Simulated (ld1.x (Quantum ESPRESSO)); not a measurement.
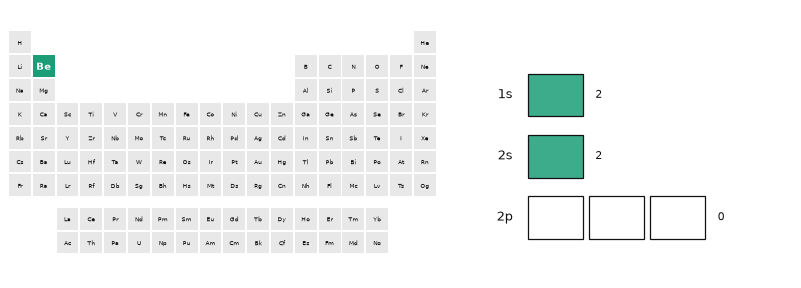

Figure 1. Left, the place of beryllium in the periodic table; right, the valence shells of the reference configuration: a box for each of the 2l + 1 orbitals, shaded by the share of the shell that is filled, with the electron count at the right.

# Run report: Be, pseudopotential generation

- system: beryllium (Be, Z = 4), core none, reference valence 1s2 2s2 2p0, valence charge 4.
- method: PAW potential, LDA (PZ), scalar-relativistic, made with ld1.x (Quantum ESPRESSO) 7.5

### Input
```
 &input
   title='Be', zed=4., rel=1, dft='PZ', iswitch=3,
   config='[He] 2s2 2p0 3d-2',
   nld=3, rlderiv=4.95, eminld=-10.0, emaxld=5.0, deld=0.04
 /
 &inputp
   pseudotype=3, lpaw=.true., tm=.true., lloc=-2, rcloc=3.75,
   nlcc=.false.,
   which_augfun='BESSEL', rmatch_augfun=0.45,
   file_pseudopw='Be.UPF', file_wfcaegen='ae.wfc', file_wfcncgen='nc.wfc', file_beta='beta', file_chi='chi', file_wfcusgen='us.wfc'
 /
5
1S  1  0   2.00   0.00  0.65  0.75  0.0
2S  2  0   2.00   0.00  0.65  0.75  0.0
2P  2  1   0.00   0.00  3.85  4.40  0.0
2P  2  1   0.00   0.30  3.85  4.40  0.0
3D  3  2  -2.00   0.45  4.25  4.55  0.0
 &test
   configts(1)='1s2 2s2 2p0'
 /
```

Hardware: 1 CPU thread, shared host.

Run as:
```bash
ld1.x < Be.in > Be.out
```

### The program's output
```
     Program LD1 v.7.5

     !!!!!!!!!!!!!!!!!!! WARNING !!!!!!!!!!!!!!!!!!!!!!!
     Message from routine ld1_readin:
     US requires at least two energies per channel 3D
     !!!!!!!!!!!!!!!!!!!!!!!!!!!!!!!!!!!!!!!!!!!!!!!!!!!
     --------------------------- All-electron run ----------------------------

     Be
     scalar relativistic calculation

     atomic number is  4.00
     dft =PZ   lsd =0 sic =0 latt =0  beta=0.20 tr2=1.0E-14
     Exchange-correlation= PZ
                           (   1   1   0   0   0   0   0)
     mesh =1041 r(mesh) = 100.85720 a.u. xmin = -7.00 dx = 0.01250
     1 Ry =  13.60569312 eV, c = 137.03599908

     n l     nl                  e(Ry)          e(Ha)          e(eV)
     1 0     1S 1( 2.00)        -7.7125        -3.8562      -104.9335
     2 0     2S 1( 2.00)        -0.4121        -0.2060        -5.6064
     2 1     2P 1( 0.00)        -0.1547        -0.0774        -2.1049

     final scf error:  7.2E-15 reached in  16 iterations

     Etot =     -28.897989 Ry,     -14.448994 Ha,    -393.177164 eV

     Ekin =      28.634098 Ry,      14.317049 Ha,     389.586755 eV
     Encl =     -66.736988 Ry,     -33.368494 Ha,    -908.002985 eV
     Eh   =      14.233804 Ry,       7.116902 Ha,     193.660766 eV
     Exc  =      -5.028902 Ry,      -2.514451 Ha,     -68.421700 eV

     normalization and overlap integrals

     s(1S/1S) =  1.000000  <r> =   0.4250  <r2> =    0.2465  r(max) =   0.2695
     s(2S/2S) =  1.000000  <r> =   2.6188  <r2> =    8.2506  r(max) =   2.0415
     s(2P/2P) =  1.000000  <r> =   3.1841  <r2> =   12.9147  r(max) =   2.2846

     ------------------------ End of All-electron run ------------------------

     --------------------- Generating PAW atomic setup --------------------

      Generating local potential from pseudized AE potential:
      Matching radius rcloc =   3.7500
      Enforcing V''(0)=0 (lloc=-2)

      Local pseudo, rcloc= 3.720 Estimated cut-off energy=     2.15 Ry

      Computing core charge for PAW:
      Integrated core pseudo-charge :   0.00
      Wfc-us  1S rcutus= 0.751  Estimated cut-off energy=    89.16 Ry
      Wfc-us  2S rcutus= 0.751  Estimated cut-off energy=   187.69 Ry
      Wfc-us  2P rcutus= 4.431  Estimated cut-off energy=     4.07 Ry
      Wfc-us  2P rcutus= 4.431  Estimated cut-off energy=     8.20 Ry
      Wfc-us  3D rcutus= 4.544  Estimated cut-off energy=     5.60 Ry

     Required augmentation: BESSEL   radius:    0.450000
     Suggested rho cutoff for augmentation: 478.47 Ry

     Estimated PAW energy =  -28.897989 Ryd

     The PAW screened D coefficients
   -12.64070    -2.11667     0.00000     0.00000     0.00000
    -2.11667    -1.13053     0.00000     0.00000     0.00000
     0.00000     0.00000    -0.18610    -0.15015     0.00000
     0.00000     0.00000    -0.15015    -0.53287     0.00000
     0.00000     0.00000     0.00000     0.00000    -0.01031

     The PAW descreened D coefficients (US)
   -12.47560    -2.13816     0.00000     0.00000     0.00000
    -2.13816    -1.14290     0.00000     0.00000     0.00000
     0.00000     0.00000     1.39803    -0.60055     0.00000
     0.00000     0.00000    -0.60055    -2.56763     0.00000
     0.00000     0.00000     0.00000     0.00000     0.02635

     ------------------- End of pseudopotential generation -------------------

     --------------------------- All-electron run ----------------------------

     Be
     scalar relativistic calculation

     atomic number is  4.00
     dft = SLA  PZ   NOGX NOGC   lsd =0 sic =0 latt =0  beta=0.20 tr2=1.0E-14
     Exchange-correlation=  SLA  PZ   NOGX NOGC
                           (   1   1   0   0   0   0   0)
     mesh =1041 r(mesh) = 100.85720 a.u. xmin = -7.00 dx = 0.01250
     1 Ry =  13.60569312 eV, c = 137.03599908

     n l     nl                  e(Ry)          e(Ha)          e(eV)
     1 0     1S 1( 2.00)        -7.7125        -3.8562      -104.9335
     2 0     2S 1( 2.00)        -0.4121        -0.2060        -5.6064
     2 1     2P 1( 0.00)        -0.1547        -0.0774        -2.1049

     final scf error:  7.2E-15 reached in  16 iterations

     Etot =     -28.897989 Ry,     -14.448994 Ha,    -393.177164 eV

     Ekin =      28.634098 Ry,      14.317049 Ha,     389.586755 eV
     Encl =     -66.736988 Ry,     -33.368494 Ha,    -908.002985 eV
     Eh   =      14.233804 Ry,       7.116902 Ha,     193.660766 eV
     Exc  =      -5.028902 Ry,      -2.514451 Ha,     -68.421700 eV

     normalization and overlap integrals

     s(1S/1S) =  1.000000  <r> =   0.4250  <r2> =    0.2465  r(max) =   0.2695
     s(2S/2S) =  1.000000  <r> =   2.6188  <r2> =    8.2506  r(max) =   2.0415
     s(2P/2P) =  1.000000  <r> =   3.1841  <r2> =   12.9147  r(max) =   2.2846

     ------------------------ End of All-electron run ------------------------

     Computing logarithmic derivative in   4.92821

       Warning: n=1, l=0 expected 0 nodes, found 1
       Setting wfc to zero for this iteration
       (This warning will only be printed once per wavefunction)

       Zero norm: self consistency problem; state:  1 (l=  0, j=0.0)
       Zero norm: self consistency problem; state:  1 (l=  0, j=0.0)
       Zero norm: self consistency problem; state:  1 (l=  0, j=0.0)
       Zero norm: self consistency problem; state:  1 (l=  0, j=0.0)

       Warning: n=2, l=0 expected 1 nodes, found 2
       Setting wfc to zero for this iteration
       (This warning will only be printed once per wavefunction)

       Zero norm: self consistency problem; state:  2 (l=  0, j=0.0)
       Zero norm: self consistency problem; state:  1 (l=  0, j=0.0)
       Zero norm: self consistency problem; state:  2 (l=  0, j=0.0)
       Zero norm: self consistency problem; state:  1 (l=  0, j=0.0)
       Zero norm: self consistency problem; state:  2 (l=  0, j=0.0)
       Zero norm: self consistency problem; state:  1 (l=  0, j=0.0)
       Zero norm: self consistency problem; state:  2 (l=  0, j=0.0)

 %%%%%%%%%%%%%%%%%%%%%%%%%%%%%%%%%%%%%%%%%%%%%%%%%%%%%%%%%%%%%%%%%%%%%%%%%%%%%%
     Error in routine run_pseudo (1):
     Errors in PS-KS equation
 %%%%%%%%%%%%%%%%%%%%%%%%%%%%%%%%%%%%%%%%%%%%%%%%%%%%%%%%%%%%%%%%%%%%%%%%%%%%%%

     stopping ...
```

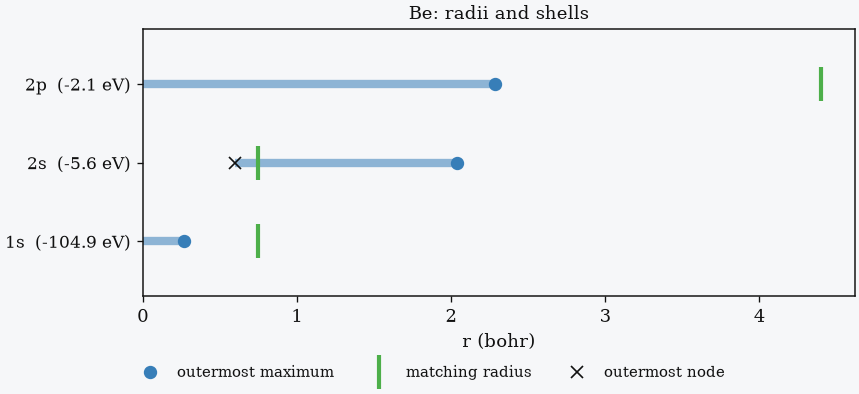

Figure 2. Outer shells of the all-electron reference atom: each bar runs from the outermost node (or the nucleus) to the outermost maximum of u(r); the tick is the radius chosen for the pseudo-wave. Shells without a tick have no pseudo-wave of their own. Levels, nodes and maxima are from ld1.x, scalar-relativistic.

- Radii against the shells: 1s: 0.75 bohr, outside the maximum; 2s: 0.75 bohr, between node and maximum; 2p: 4.40 bohr, outside the maximum.

### Outcome

| quantity | value |
| --- | --- |
| outcome | ended with an error |
| wall time | 1.1 s |

### Diagnosis

The generator stopped with the message “run_pseudo: Errors in PS-KS equation”. In words: the pseudo-atom solver did not find the valence states with the expected number of nodes, which is the usual sign of a ghost state.
